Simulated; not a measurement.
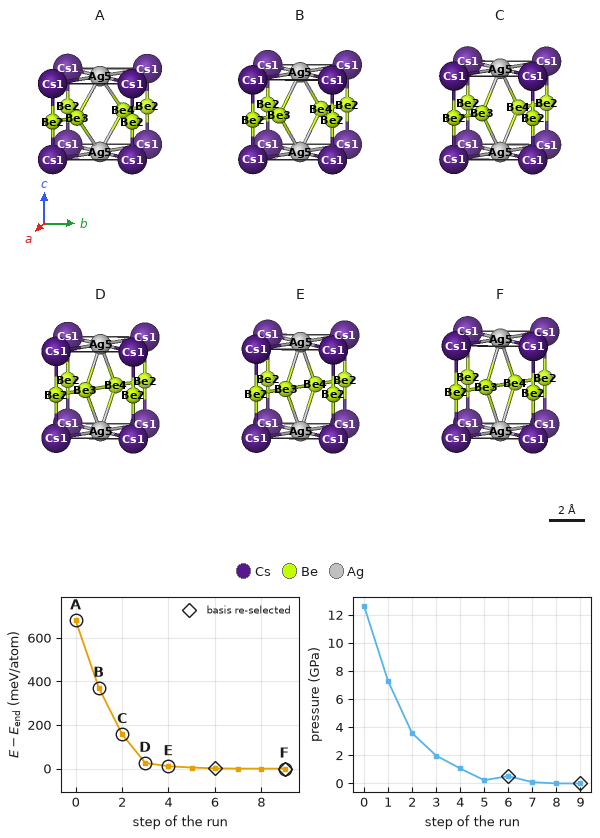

Frames of a relaxation of crystalline CsBe₃Ag (a generated structure, set up in Cmmm) (coarse preliminary run), marked on the history of the run. The picture is a ball-and-stick view of the cell of the calculation, seen slightly off an axis.

Method: DFT PBE, scalar-relativistic, plane waves, PAW. Settings: plane-wave cutoff 420 eV; k-point mesh 4 × 4 × 4; occupations gaussian; smearing width 0.1 eV; no spin polarisation; cell and atoms relaxed; force threshold 0.04 eV/Å; at most 70 steps.

What happens along the run?

Over 7 accepted moves (9 points after the start) the energy falls by 680 meV per atom. The largest force component goes from 3.8 to 0.0024 eV/Å. The pressure goes from 12.67 to 0.00 GPa. At 2 points the geometry stayed and the basis and grid were re-selected for the new cell (energy shift of 3.8 meV per atom at most each time). The largest moves relative to the cell, 0.52 Å, are those of Be3 and Be4. Be3 goes along [−1 1 0]. Cs and Ag stay in place. The volume changes by +15.4 %, with a = b 4.615 → 4.464 Å (−3.3 %), c 4.478 → 5.454 Å (+21.8 %), γ 100.6° → 95.8°. Near-neighbour distances that change, for instance: Be3–Be4 3.450 → 2.177 Å, Cs1–Be3 2.889 → 3.518 Å, Cs1–Be2 2.239 → 2.727 Å, Be2–Be3 1.826 → 2.223 Å. Among the angles between lasting bonds that change: Ag5–Be4–Ag5 104.8° → 136.5°, Be2–Be4–Ag5 127.6° → 111.8°. The space group stays Cmmm (No. 65). The run took 18 s on 1 thread of Intel(R) Xeon(R) 6975P-C (Granite Rapids), with other jobs on the host, peak memory 0.47 GiB. From step 0 to 1: Be atoms move most (0.16 Å), volume +4.8 %, energy −309 meV per atom. From step 1 to 2: Be atoms move most (0.16 Å), volume +3.2 %, energy −213 meV per atom. From step 2 to 3: Be atoms move most (0.18 Å), volume +0.7 %, energy −132 meV per atom. From step 3 to 4: volume +2.2 %, energy −15.5 meV per atom. From step 4 to 9: Be atoms move most (0.02 Å), volume +3.8 %, energy −10.7 meV per atom.

```
step  E − E(0), meV/atom  largest force component, eV/Å  pressure, GPa  volume, Å³/atom                      note
   0                0.00                         3.8192          12.67           18.748                          
   1             -309.38                         2.3993           7.30           19.646                          
   2             -522.01                         1.5366           3.58           20.270                          
   3             -653.83                         0.4054           1.98           20.402                          
   4             -669.36                         0.2337           1.06           20.844                          
   5             -675.03                         0.0051           0.23           21.274                          
   6             -678.85                         0.0044           0.52           21.274  same geometry, new basis
   7             -679.96                         0.0436           0.09           21.569                          
   8             -680.04                         0.0024           0.00           21.630                          
   9             -680.08                         0.0024           0.00           21.630  same geometry, new basis
```
